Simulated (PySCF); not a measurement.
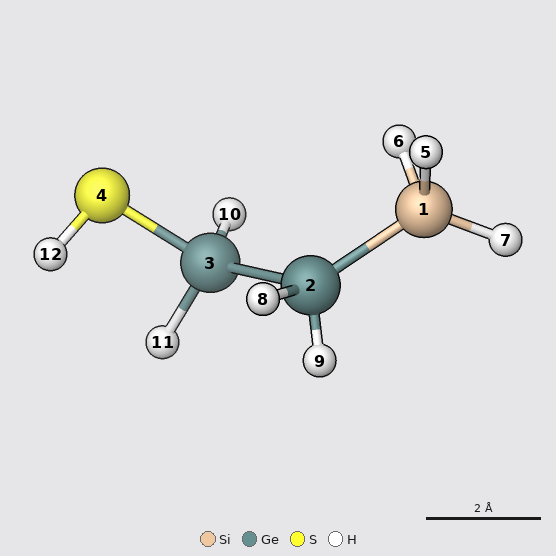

The view is orthographic, and the bar gives the scale. Geometry: a frame of a GFN2-xTB molecular-dynamics simulation, not a minimum.

Give an XYZ file in the frame of the picture: x to the right, y up, z towards the viewer, origin at the mean of the atomic positions.

```xyz
12
Ge2H8SSi
Si   2.47   0.65   0.75
Ge   0.48  -0.68   0.67
Ge  -1.29  -0.29  -1.05
S   -3.19   0.90  -0.94
H    2.50   1.66   1.96
H    2.04   1.84   0.09
H    3.90   0.12   0.31
H   -0.36  -0.93   1.97
H    0.63  -2.01   0.59
H   -0.95   0.56  -2.06
H   -2.13  -1.68  -1.83
H   -4.10  -0.14  -0.45
```

Run time: the PBE0/pcSseg-1 NMR shielding run behind this (12 atoms in its input) took 54 s of wall time on one thread (processor not recorded).
